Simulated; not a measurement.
# honeycomb AlN 3 layers: electron bands

Honeycomb AlN 3 layers, a = 3.218 Å in the plane. The plot shows bands taken from a PBE calculation by the program (a plane-wave cutoff of 420 eV and 18 × 18 × 1 k-points). Zero is the top of the valence band.

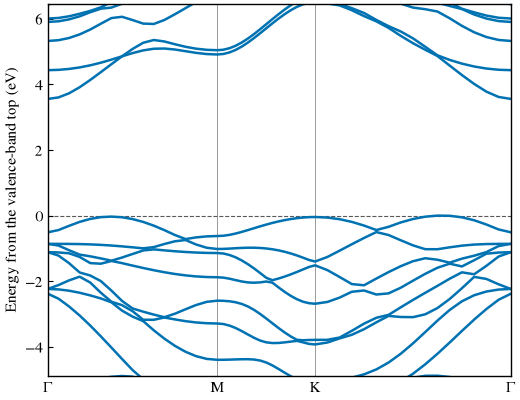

On the lines shown, the highest filled state is between Γ and K (about 38 % of the way from Γ), the lowest empty one at Γ. The gap between them is 3.56 eV and indirect; the smallest vertical gap is 4.04 eV, between Γ and K (about 6 % of the way from Γ). PBE as a rule gives too small a gap, so the measured one is probably larger.

| point | highest filled (eV) | lowest empty (eV) | difference (eV) |
| --- | --- | --- | --- |
| Γ | −0.51 | 3.56 | 4.07 |
| M | −0.62 | 4.91 | 5.54 |
| K | −0.04 | 6.50 | 6.54 |

Some of these levels lie outside the frame of the plot.

Run time: 23 s on 2 threads of Arm Neoverse N1, shared host (SCF, bands and DOS, PBE-D3(BJ), AlN, 6 atoms, k-mesh 18×18×1, cutoff 420 eV).
